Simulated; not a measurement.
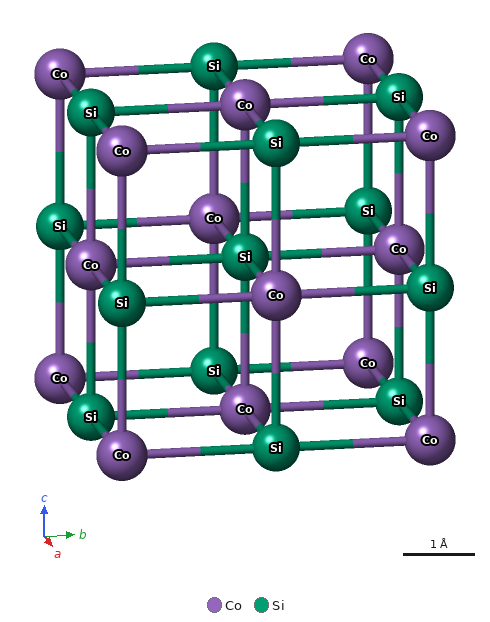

*The input geometry (ball-and-stick view of the cell 4 times as large as that of the calculation, set on its symmetry axes, seen slightly off an axis).*

Near neighbours in the crystal (not all of them lie inside the picture): Co has 6 Si at 2.21 Å; Si has 6 Co at 2.21 Å.

Run report: CoSi, single-point calculation

System: CoSi (Fm-3m, 2 atoms in the cell).
Method: DFT r2SCAN, scalar-relativistic, plane waves, PAW, spin-polarised.

The structure was made by swapping elements on the sites of another compound; it need not be a known phase. It belongs to a series of runs on one base structure; here: rock salt type (Fm-3m, No. 225).

## Input
```yaml
crystal:
  lattice:
    - [0.0, 2.2139692049, 2.2139692049]
    - [2.2139692049, 0.0, 2.2139692049]
    - [2.2139692049, 2.2139692049, 0.0]
  atoms:
    - { symbol: Co, position: [0.0, 0.0, 0.0], spin: 3.0 }
    - { symbol: Si, position: [0.5, 0.5, 0.5] }
basis:
  ecutwfc: 500
kpoints:
  mp_grid: { grid: [8, 8, 8] }
hamiltonian:
  xc: r2scan
scf:
  occupations: { method: gaussian, width: 0.1 }
  lower_state_search: "off"
output:
  forces: true
  stress: true
  eigenvalues: true
  populations: true
magnetization:
  spin_polarized: true
```

Run on 1 thread of Intel Xeon @ 2.50GHz (Skylake/Cascade Lake), 32 GiB of memory available, shared host.

Launch command:
```bash
dft run input.yaml --threads 1 --pin off --max-ram 3072MiB --backend cpu --events-out ev --progress --plain --runs-dir out
```

## The program's output
```
Engine: dft, x86_64-unknown-linux-gnu
Pseudopotentials: kind: paw
Pseudopotential: Co, paw, valence charge 17, recommended cutoff 500 eV (meta_gga), Co.paw
Pseudopotential: Si, paw, valence charge 4, recommended cutoff 500 eV (meta_gga), Si.paw
Functional definition: r2SCAN
  parameter k0 = 0.174
  parameter k1 = 0.065
  parameter a1 = 4.9479
  exchange = r2scan_x(k0 = k0, k1 = k1, a1 = a1)
  correlation = r2scan_c
Crystal: 2 atoms, lattice volume = 21.704 Å³
Basis set: ecut = 500 eV, 537 PW (Γ), exchange–correlation on 96×96×96 points (64 copies of the dense FFT grid, shifted against one another)
Bands: 16, of which v1, the nominal top of the filled ones, is band 11 counted from 1 (10 counted from 0)
Symmetry: 48 space group operations
Space group: Fm-3m (ITA 225), of the structure as read, at distance tolerance 2.8e-5 Å
Magnetic group: BNS 225.116 (UNI 1618), of the structure as read, at distance tolerance 2.8e-5 Å
k-points: 29 of 512
Non-local potential: Co, projectors of the file, l = 0: 3, l = 1: 2, l = 2: 3, l = 3: 1
Non-local potential: Si, projectors of the file, l = 0: 2, l = 1: 2, l = 2: 2
PAW form: soft (Blöchl's): semilocal exchange-correlation on the pseudo side does not see the compensation charge
PAW frozen core: Co, regenerated for the run's functional (the file was generated under x = pbe(κ = 0.804, μ = 0.2195149727645171), c = pbe(β = 0.06672455060314922))
PAW frozen core: Si, regenerated for the run's functional (the file was generated under x = pbe(κ = 0.804, μ = 0.2195149727645171), c = pbe(β = 0.06672455060314922))
PAW one-centre angular grid: Co, 590 points (default); XC on 160 Gauss nodes
PAW one-centre angular grid: Si, 302 points (default); XC on 160 Gauss nodes
Initial density: superposition of atomic densities (chi_scale 0.1, normalization cell)
Starting moments: Σ|m| = 3 μB on 1 of 2 sites
Initial wavefunctions: pseudopotential atomic-orbital guess
Functional: x = r2scan, c = r2scan; τ floored in thin density (d = 2e-4 eV/Å³)
SCF iter   1: F=-5768.356700 eV  HF=-5768.503318 eV  |F-HF|=1.47e-1  |Δ(HF+E_count)|=         —  Δρ=1.86e-1 (↑1.09e-1 ↓1.86e-1)  dr2=1.39e0  dr2_τ=6.12e-2  dr2_m=4.25e0  M=1.211 μB ∫|m|=1.448 μB  β_m=0.30  ethr=3.10e-3  ⟨swp⟩=5.2  Hψ=4833  notcnv=0
preconditioner: auto → none  [metal: Δε(μ)=0.035 eV  Ē_g=11.924 eV  σ=0.100 eV  W_gap=0.19  n_scr=8 (ndim 8)  ℏωp=28.7 eV  f_vac=0.000  D(μ)=1.22/eV (n_scr^D=14)  sad-step TF]
SCF iter   2: F=-5769.097251 eV  HF=-5768.498545 eV  |F-HF|=5.99e-1  |Δ(HF+E_count)|=   4.77e-3  Δρ=1.38e-1 (↑1.38e-1 ↓1.19e-1)  dr2=1.11e-1  dr2_τ=1.35e-1  dr2_m=3.25e0  M=1.397 μB ∫|m|=1.673 μB  β_m=0.57  ethr=3.10e-3  ⟨swp⟩=2.9  Hψ=2320  notcnv=0  defer=63
Mixer restart at iter 2: flushing history
spin-set hold released at iteration 2 (the charge has settled, or the pull on large starting moments outlasts its swing): the magnetisation degrees of freedom join the quasi-Newton model from the next iteration; the mixer history was flushed
SCF iter   3: F=-5769.190089 eV  HF=-5768.898505 eV  |F-HF|=2.92e-1  |Δ(HF+E_count)|=   4.00e-1  Δρ=9.65e-2 (↑7.07e-2 ↓9.65e-2)  dr2=2.51e-1  dr2_τ=4.02e-2  dr2_m=1.37e0  M=1.111 μB ∫|m|=1.400 μB  β_m=0.86  ethr=5.30e-4  ⟨swp⟩=2.2  Hψ=1962  notcnv=0  defer=63  κ⁻¹=1.0e0(r=1)
SCF iter   4: F=-5768.827071 eV  HF=-5769.201224 eV  |F-HF|=3.74e-1  |Δ(HF+E_count)|=   3.03e-1  Δρ=5.06e-2 (↑5.06e-2 ↓2.80e-2)  dr2=7.64e-1  dr2_τ=2.62e-3  dr2_m=2.82e-2  M=0.827 μB ∫|m|=1.194 μB  β_m=1.20  ethr=5.30e-4  ⟨swp⟩=2.9  Hψ=2247  notcnv=0  defer=61  κ⁻¹=2.6e-1(r=2)
SCF iter   5: F=-5769.579780 eV  HF=-5769.304971 eV  |F-HF|=2.75e-1  |Δ(HF+E_count)|=   1.04e-1  Δρ=1.89e-2 (↑1.57e-2 ↓1.89e-2)  dr2=1.21e-2  dr2_τ=5.81e-4  dr2_m=5.50e-2  M=0.541 μB ∫|m|=0.915 μB  β_m=1.20  ethr=5.30e-4  ⟨swp⟩=2.7  Hψ=2216  notcnv=0  defer=61  κ⁻¹=1.1e-3(r=3)
SCF iter   6: F=-5769.636362 eV  HF=-5769.491391 eV  |F-HF|=1.45e-1  |Δ(HF+E_count)|=   1.86e-1  Δρ=5.91e-3 (↑5.91e-3 ↓4.86e-3)  dr2=1.75e-3  dr2_τ=8.97e-5  dr2_m=3.37e-3  M=0.431 μB ∫|m|=0.722 μB  β_m=1.20  ethr=5.75e-5  ⟨swp⟩=2.4  Hψ=2170  notcnv=0  defer=58  κ⁻¹=3.8e-4(r=4)
SCF iter   7: F=-5769.662908 eV  HF=-5769.573379 eV  |F-HF|=8.95e-2  |Δ(HF+E_count)|=   8.20e-2  Δρ=1.04e-2 (↑8.90e-3 ↓1.04e-2)  dr2=1.50e-3  dr2_τ=1.06e-4  dr2_m=1.68e-2  M=0.366 μB ∫|m|=0.602 μB  β_m=1.20  ethr=8.35e-6  ⟨swp⟩=2.0  Hψ=1988  notcnv=0  defer=58  κ⁻¹=1.0e-4(r=5)
SCF iter   8: F=-5769.686811 eV  HF=-5769.632583 eV  |F-HF|=5.42e-2  |Δ(HF+E_count)|=   5.92e-2  Δρ=8.07e-3 (↑7.37e-3 ↓8.07e-3)  dr2=9.24e-4  dr2_τ=8.38e-5  dr2_m=1.06e-2  M=0.288 μB ∫|m|=0.472 μB  β_m=1.20  ethr=7.14e-6  ⟨swp⟩=2.1  Hψ=1971  notcnv=0  defer=58  κ⁻¹=1.7e-5(r=6)
SCF iter   9: F=-5769.719404 eV  HF=-5769.705730 eV  |F-HF|=1.37e-2  |Δ(HF+E_count)|=   7.31e-2  Δρ=5.88e-3 (↑5.88e-3 ↓5.50e-3)  dr2=5.05e-5  dr2_τ=6.35e-5  dr2_m=6.41e-3  M=0.125 μB ∫|m|=0.196 μB  β_m=1.20  ethr=4.40e-6  ⟨swp⟩=2.9  Hψ=2220  notcnv=0  defer=60  κ⁻¹=1.4e-5(r=7)
SCF iter  10: F=-5769.726880 eV  HF=-5769.722205 eV  |F-HF|=4.68e-3  |Δ(HF+E_count)|=   1.65e-2  Δρ=3.05e-3 (↑3.05e-3 ↓4.92e-4)  dr2=1.00e-3  dr2_τ=5.78e-6  dr2_m=5.63e-4  M=0.049 μB ∫|m|=0.087 μB  β_m=1.20  ethr=2.41e-7  ⟨swp⟩=3.1  Hψ=2206  notcnv=0  defer=60  κ⁻¹=3.9e-6(r=8)
SCF iter  11: F=-5769.728309 eV  HF=-5769.723792 eV  |F-HF|=4.52e-3  |Δ(HF+E_count)|=   1.59e-3  Δρ=1.12e-3 (↑8.16e-4 ↓1.12e-3)  dr2=5.47e-5  dr2_τ=1.69e-6  dr2_m=1.67e-4  M=0.040 μB ∫|m|=0.082 μB  β_m=1.20  ethr=2.41e-7  ⟨swp⟩=2.3  Hψ=1545  notcnv=0  defer=60  κ⁻¹=4.4e-6(r=8)
SCF iter  12: F=-5769.729084 eV  HF=-5769.726615 eV  |F-HF|=2.47e-3  |Δ(HF+E_count)|=   2.82e-3  Δρ=1.13e-3 (↑1.13e-3 ↓3.12e-4)  dr2=8.42e-5  dr2_τ=7.19e-7  dr2_m=9.63e-5  M=0.031 μB ∫|m|=0.062 μB  β_m=0.99  ethr=2.41e-7  ⟨swp⟩=2.2  Hψ=1500  notcnv=0  defer=60  κ⁻¹=1.3e-6(r=8)
SCF iter  13: F=-5769.729851 eV  HF=-5769.729464 eV  |F-HF|=3.86e-4  |Δ(HF+E_count)|=   2.85e-3  Δρ=7.69e-4 (↑7.69e-4 ↓4.69e-4)  dr2=2.02e-4  dr2_τ=8.96e-7  dr2_m=6.35e-6  M=0.016 μB ∫|m|=0.027 μB  β_m=1.20  ethr=2.41e-7  ⟨swp⟩=2.7  Hψ=1605  notcnv=0  defer=60  κ⁻¹=9.5e-6(r=8)
SCF iter  14: F=-5769.730167 eV  HF=-5769.730048 eV  |F-HF|=1.19e-4  |Δ(HF+E_count)|=   5.84e-4  Δρ=6.48e-4 (↑6.48e-4 ↓5.83e-4)  dr2=5.43e-7  dr2_τ=6.21e-7  dr2_m=7.53e-5  M=0.011 μB ∫|m|=0.017 μB  β_m=1.20  ethr=2.41e-7  ⟨swp⟩=2.1  Hψ=1501  notcnv=0  defer=60  κ⁻¹=1.9e-5(r=8)
SCF iter  15: F=-5769.730251 eV  HF=-5769.730250 eV  |F-HF|=9.91e-7  |Δ(HF+E_count)|=   2.01e-4  Δρ=1.29e-4 (↑1.29e-4 ↓1.09e-4)  dr2=3.31e-7  dr2_τ=5.64e-8  dr2_m=2.72e-6  M=0.001 μB ∫|m|=0.001 μB  β_m=1.20  ethr=2.59e-9  ⟨swp⟩=3.5  Hψ=2040  notcnv=0  defer=60  κ⁻¹=7.1e-6(r=8)
SCF iter  16: F=-5769.730242 eV  HF=-5769.730238 eV  |F-HF|=3.76e-6  |Δ(HF+E_count)|=   1.16e-5  Δρ=3.91e-4 (↑2.49e-4 ↓3.91e-4)  dr2=3.98e-6  dr2_τ=2.66e-7  dr2_m=2.03e-5  M=-0.003 μB ∫|m|=0.005 μB  β_m=1.20  ethr=1.58e-9  ⟨swp⟩=3.0  Hψ=1844  notcnv=0  defer=60  κ⁻¹=3.0e-6(r=8)
SCF iter  17: F=-5769.730250 eV  HF=-5769.730251 eV  |F-HF|=6.22e-7  |Δ(HF+E_count)|=   1.27e-5  Δρ=1.34e-4 (↑5.79e-5 ↓1.34e-4)  dr2=1.15e-6  dr2_τ=2.94e-8  dr2_m=1.79e-6  M=-0.001 μB ∫|m|=0.001 μB  β_m=1.20  ethr=1.58e-9  ⟨swp⟩=2.9  Hψ=1705  notcnv=0  defer=60  κ⁻¹=8.5e-7(r=8)
SCF iter  18: F=-5769.730251 eV  HF=-5769.730251 eV  |F-HF|=1.73e-7  |Δ(HF+E_count)|=   3.35e-7  Δρ=2.08e-5 (↑1.99e-5 ↓2.08e-5)  dr2=9.49e-10  dr2_τ=1.99e-9  dr2_m=8.17e-8  M=0.000 μB ∫|m|=0.000 μB  β_m=1.20  ethr=4.76e-10  ⟨swp⟩=6.9  Hψ=4345  notcnv=0  κ⁻¹=5.1e-7(r=8)
iter 19 did not close the SCF: its close was put off for a magnetic moment that had not settled (scf_convergence_deferred on its scf_iter line)
SCF iter  19: F=-5769.730251 eV  HF=-5769.730251 eV  |F-HF|=3.01e-10  |Δ(HF+E_count)|=   2.12e-7  Δρ=3.18e-6 (↑7.53e-7 ↓3.18e-6)  dr2=1.52e-9  dr2_τ=1.67e-11  dr2_m=6.33e-10  M=0.000 μB ∫|m|=0.000 μB  β_m=1.20  ethr=4.52e-12  ⟨swp⟩=4.4  Hψ=3110  notcnv=0  κ⁻¹=1.2e-6(r=8)
iter 20 did not close the SCF: its close was put off for a magnetic moment that had not settled (scf_convergence_deferred on its scf_iter line)
SCF iter  20: F=-5769.730251 eV  HF=-5769.730251 eV  |F-HF|=6.10e-10  |Δ(HF+E_count)|=  3.63e-10  Δρ=8.48e-7 (↑8.48e-7 ↓6.39e-7)  dr2=2.23e-11  dr2_τ=1.06e-12  dr2_m=1.01e-10  M=-0.000 μB ∫|m|=0.000 μB  β_m=1.20  ethr=4.52e-12  ⟨swp⟩=1.6  Hψ=2528  notcnv=0  κ⁻¹=2.6e-8(r=8)
SCF iter  21: F=-5769.730251 eV  HF=-5769.730251 eV  |F-HF|=2.47e-10  |Δ(HF+E_count)|=  4.59e-10  Δρ=3.50e-7 (↑1.94e-7 ↓3.50e-7)  dr2=2.12e-11  dr2_τ=5.24e-13  dr2_m=8.17e-12  M=0.000 μB ∫|m|=0.000 μB  ethr=1.00e-12  ⟨swp⟩=1.0  Hψ=2214  notcnv=0
WARN: the starting moments were not kept: the SCF closed with an absolute magnetisation of 1.1e-5 μB, where they sum to 3 μB in size (1 site). That is at most 0.1 of that sum. Measured as dr2_m measures the in/out step, that magnetisation stands 8.9e-11 eV from none, at or under the dr2_threshold of 1.0e-7 eV: it is no larger than a step whose dr2_m would equal this threshold. The system may hold no moment; this SCF shows only that its start led to no more than that. To try another start: raise the starting moments (crystal.atoms[].spin, magnetization.per_species, magnetization.initial_magnetization, or on a non-collinear deck that types none of these the spinor_matrix: blocks that start its atoms; where the total moment is fixed, keep their sum and leave initial_magnetization as it is; typed ones take the place of any that the run laid by itself, positive ones on a crystal's lanthanoids without a Hubbard term where scf.initial_density.shell_occupations: [] is typed) or, if the notice of its spin-set hold's release reads "site moments contracting" or "site moments show no strong build", lengthen the hold (scf.mixing.spin_hold: { on: { confirm: 4 } }). Each may lead to a state that holds a moment. A second SCF, from the converged charge density, with the starting moments and any scf.initial_density.shell_occupations laid on it anew, would have followed, and was not run: the deck does not ask for one (magnetization.retry_lost_moments is false, the default). To let it run, set magnetization.retry_lost_moments: true and run the deck again, where that key's refused combinations let it; where memory then withholds it, that run's warning says so.
SCF 1 converged in 21 iterations: F = -5769.730251 eV  dr2 = 2.12e-11
  greatest PAW one-centre occupation: 1.003 electrons in one spin orbital (limit 2), on the Co atom at site 0 (counted from 0), in its partial waves of l = 1
```

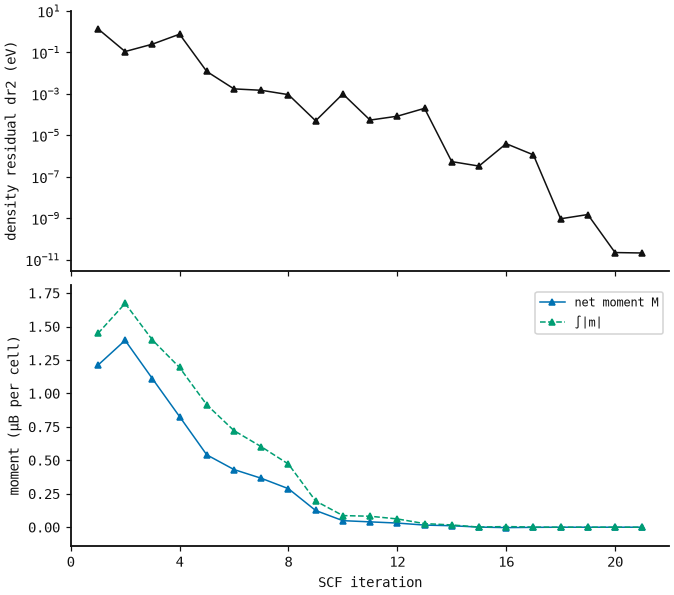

*Convergence of the self-consistent field: density residual dr2 and magnetic moment against the SCF iteration.*

The residual falls unevenly and jumps up by a factor of two or more 5 times on the way down. The net moment goes from 1.2 to 0.0 μB per cell, and ∫|m| falls to zero.

```
this state was not tested for a lower state beside it, because the mixer in use, unlike msr1, does not test its closes by its own steps (another_mixer; see scf.mixing.algorithm and scf.lower_state_search)
SCF converged after 21 iterations
Magnetization: 0.0000 μB (10.5000 up, 10.5000 down)
Absolute magnetization: 0.0000 μB (∫|ρ↑−ρ↓|, with the PAW one-centre terms)
Spin contamination: 0.0000 ħ² per cell (⟨S²⟩ above its minimum at these occupations)
Per-site moments (μB) at R_I (Å): [(-4.826668553634673e-6, 0.9132622970212501), (2.7892664815383436e-6, 0.9132622970212501)]
Free energy (F): -5769.730251 eV
Harris-Foulkes:  -5769.730251 eV  (|F-HF|=2.47e-10)
Internal energy: -5769.725876 eV  (E = F + TS)
E sigma→0 (E₀):  -5769.728064 eV
Entropy (-TS):   -0.004375 eV (-2.187 meV/atom)
Fermi energy:    16.621006 eV
--- Per-component energies (eV) ---
  E_band       = -261.676102
  E_kinetic    = 510.248393
  E_local      = -3512.298790  (includes V_loc(G=0)·N_el)
  E_nonlocal   = 489.053257
  E_hartree    = 1522.415626
  E_xc         = -212.997180
  E_vxc        = -286.323896  (∫ρ·V_xc dr)
  E_paw        = -2051.027534  (= ΣΔE_a)
  E_vpaw       = -524.787532  (= ΣTr[D̂ρ^β])
  E_aug_tail   = 0.000026  (compensation charges beyond the density's cutoff)
  E_vtau       = 17.601519  (kinetic-family band-sum trace: ∫τ·v_τ [+ j·A + Jᵃ·Aᵃ] dr)
  E_ewald      = -2514.748033
  E_core_change = -0.371639  (= ΣΔE_core)
  E_smearing   = -0.004375  (= −TS)
  E_closure    = -0.000000  (closes the sum)
  Σ components = -5769.730251   (vs F -5769.730251, Δ=0.00e0)
--- Forces (eV/Å), atoms counted from 1 ---
  atom   1  Co    -0.00000000     0.00000000     0.00000000
  atom   2  Si     0.00000000    -0.00000000     0.00000000
  max |Σ_I F_I| component: 4.60e-31 eV/Å
--- Stress (GPa, compression-positive) ---
       30.100158      -0.000000      -0.000000
        0.000000      30.100158       0.000000
        0.000000      -0.000000      30.100158
  P = ⅓ Tr σ = 30.1002 GPa (301.002 kbar)
--- Band table (eV; the first three rows and the last of 58) ---
  k-point 0 ↑: bands = ["-81.7183", "-43.6252", "-43.6252", "-43.6252", "2.4490", "13.9090", "13.9090", "13.9090", "14.2132", "14.2132", "22.0933", "22.0933", "22.0933", "28.4707", "28.4707", "28.4707"]
  k-point 1 ↑: bands = ["-81.7179", "-43.6301", "-43.6261", "-43.6261", "2.8276", "13.6084", "13.8753", "13.8753", "14.1896", "14.1896", "20.6271", "22.3375", "22.3375", "27.1575", "28.6402", "28.6402"]
  k-point 2 ↑: bands = ["-81.7170", "-43.6420", "-43.6282", "-43.6282", "3.9398", "12.5671", "13.4316", "13.4316", "14.5918", "14.5918", "18.1828", "22.8649", "22.8649", "25.9871", "27.6491", "27.6491"]
  k-point 28 ↓: bands = ["-81.7152", "-43.6469", "-43.6469", "-43.6390", "8.7147", "11.2418", "11.2418", "12.6307", "15.6189", "16.1657", "16.1657", "16.1676", "17.6610", "28.5622", "28.5622", "29.1461"]
--- Löwdin populations: 2 sites ---
  site symbol       q [e]    m [muB]
     0     Co     16.7212    -0.0000
     1     Si      4.0903     0.0000
  spilling = 0.008977 (of n_electrons = 21.000000)
```

## Summary

```tsv
quantity	value
outcome	converged
space group (tolerance 0.01 Å)	Fm-3m (225)
electrons treated	21
free energy	−5769.7303 eV
Fermi energy	16.621 eV
gap on the k-point mesh	none (metallic)
net moment of the cell	0.00 μB
integrated absolute moment	0.00 μB
pressure	30.10 GPa
largest force (length of the vector)	under 0.001 eV/Å
wall time	9.7 s
peak memory	0.41 GiB
```

## Remarks

The electronic state found may not be the lowest one. The program warns: some starting moments were not kept; the state was not tested for a lower one. The cell is under a pressure of 30 GPa at this level, so it is not at its equilibrium volume.
